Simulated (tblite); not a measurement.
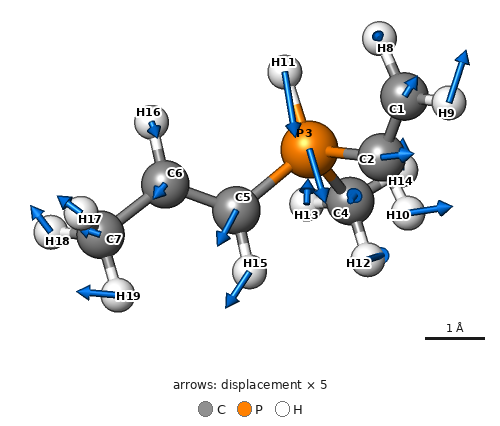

This is a relaxation of C$_{6}$H$_{12}$P (charge +1). The starting structure is drawn; blue arrows show the displacements, 5 times their true length. The two geometries are superimposed by the best rigid fit.

A ball-and-stick model, seen from a free direction.

All numbers below come from tblite 0.8.0, GFN2-xTB geometry optimisation, gas phase. 

> What did the optimiser do to the structure, and how much energy did it gain?

After 55 geometry steps the energy has fallen by 7.06 kcal/mol. The atom that moves furthest after the best rigid fit is H11 (0.24 Å). By element the largest moves are H 0.24 Å, P 0.21 Å, C 0.15 Å. Among the contacts that change: P3–C5 1.737 → 1.782 Å, P3–H11 1.411 → 1.379 Å, C2–P3 1.765 → 1.795 Å, P3–C4 1.783 → 1.808 Å. Bond angles that change, for instance: C4–P3–H11 117.9° → 109.2°, C2–P3–C5 102.7° → 111.2°, C4–P3–C5 104.6° → 110.9°.
